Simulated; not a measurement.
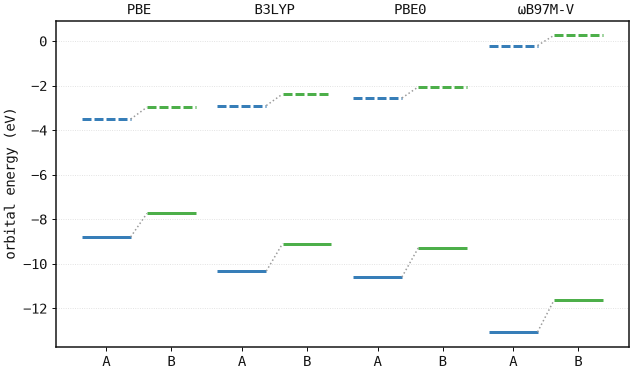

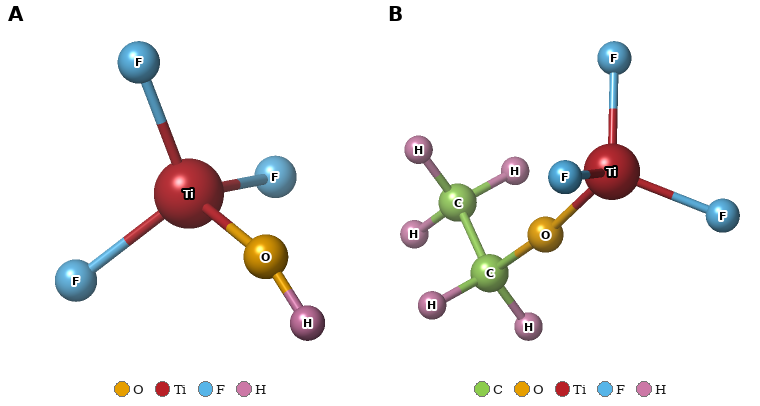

One change: A, TiHOF₃ (SMILES [OH][Ti]([F])([F])[F]), becomes B, C₂H₅F₃OTi (SMILES CC[O][Ti]([F])([F])[F]). H on O is replaced by C₂H₅. HOMO (solid) and LUMO (dashed) computed in def2-TZVPP at PBE0-D4/def2-TZVP geometries, both minima by their frequencies, gas phase. Empty levels above zero depend strongly on the basis.

What does the change do to HOMO and LUMO?

PBE: the HOMO rises by 1.06 eV, the LUMO rises by 0.53 eV, and the separation goes from 5.29 to 4.77 eV. B3LYP: the HOMO rises by 1.24 eV, the LUMO rises by 0.52 eV, and the separation goes from 7.43 to 6.71 eV. PBE0: the HOMO rises by 1.30 eV, the LUMO rises by 0.50 eV, and the separation goes from 8.04 to 7.23 eV. ωB97M-V: the HOMO rises by 1.41 eV, the LUMO rises by 0.45 eV, and the separation goes from 12.86 to 11.90 eV.

Do the functionals agree on the effect?

They agree on the direction for both levels; the HOMO shift lies between 1.06 and 1.41 eV and the LUMO shift between 0.45 and 0.53 eV, while the separations themselves differ by up to 7.6 eV between functionals.

Known limits of this run: one conformer of each flexible molecule.
